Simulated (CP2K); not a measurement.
# 2-vinylpyridine: bond lengths and angles

2-vinylpyridine (C₇H₇N), its geometry optimised with PBE in CP2K. Hydrogen atoms carry no label.

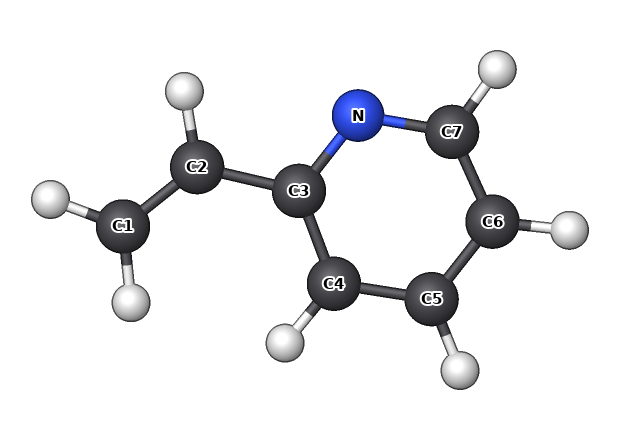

All atoms other than hydrogen lie in one plane, to within 0.01 Å. Among the bonds without hydrogen the shortest is a C–N bond with 1.342 Å, the longest a C–C bond with 1.471 Å. As a rule a carbon–carbon single bond measures about 1.54 Å, a double bond 1.34 Å and a triple bond 1.20 Å, so the lengths tell the bonds apart.

| bond | length (Å) |
| --- | --- |
| C1–C2 | 1.343 |
| C2–C3 | 1.471 |
| C3–C4 | 1.409 |
| C3–N | 1.358 |
| C4–C5 | 1.391 |
| C5–C6 | 1.398 |
| C6–C7 | 1.397 |
| C7–N | 1.342 |

| angle | degrees |
| --- | --- |
| C1–C2–C3 | 127.8 |
| C2–C3–C4 | 123.7 |
| C2–C3–N | 114.6 |
| C4–C3–N | 121.7 |
| C3–C4–C5 | 119.5 |
| C4–C5–C6 | 118.8 |
| C5–C6–C7 | 118.1 |
| C6–C7–N | 123.9 |
| C3–N–C7 | 117.9 |

Run time: 3 min on 2 threads of Arm Neoverse V1, shared host (CP2K, relaxation, PBE, C7H7N, 15 atoms, basis TZV2P-MOLOPT).
